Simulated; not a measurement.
# Cl on the Ti(0001) surface

Cl atoms on one face of a Ti(0001) slab of four planes, one for every nine atoms of the outermost plane. The atoms were relaxed with PBE with D3(BJ) dispersion. Deeper planes are drawn paler.

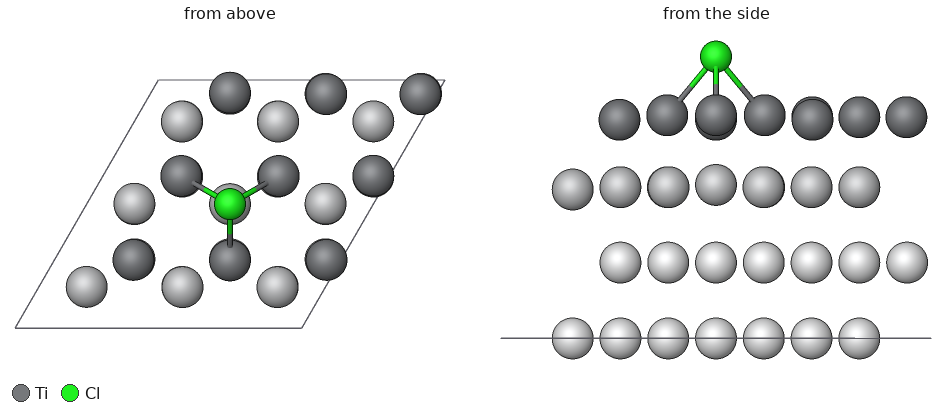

Each Cl sits in a hollow between three atoms, 1.87 Å above the outermost plane of Ti, with Cl–Ti distances of 2.51 Å. An atom of the second plane lies straight below, which makes it the hcp hollow. Whether another site would be lower in energy isn't told by this run.

Cost of the run (relaxation of atoms, PBE-D3(BJ), Ti36Cl, 37 atoms, k-mesh 4×4×1, cutoff 420 eV): 12 min of wall time on 4 threads of Arm Neoverse V1, shared host.
